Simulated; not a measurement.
# Layer-resolved density of states of H/Hf(0001)

The density of states of H/Hf(0001), projected onto the atoms of each layer (PBE, 6 × 6 k-points in the plane). Symbols along the top name the layers, the dashed line is the Fermi level. The brightest or darkest 1 % of values share one colour.

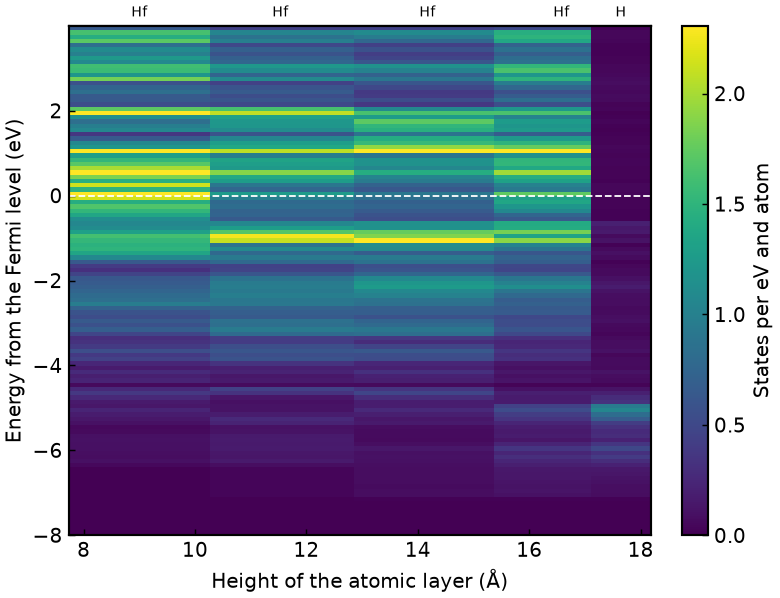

The filled H states in this window gather around −5.1 eV: 50 % of them lie within 0.75 eV of it. Within 1 eV of the Fermi level the Hf layer at 9.0 Å has the most states, 1.64 per eV and atom, and the H layer at 17.6 Å the fewest, 0.05. There is one H atom to 17.7 Å² of surface. H sits on the upper face alone, in fcc hollows; whether it would rather sit elsewhere isn't told here. The lower face is bare. Spin–orbit coupling is left out.

Values given without a source come from calculations.

Measured cost: 8.4 min on 4 threads of Arm Neoverse V1, shared host (relaxation of atoms and DOS, PBE, Hf8H, 18 atoms, k-mesh 6×6×1, cutoff 420 eV).
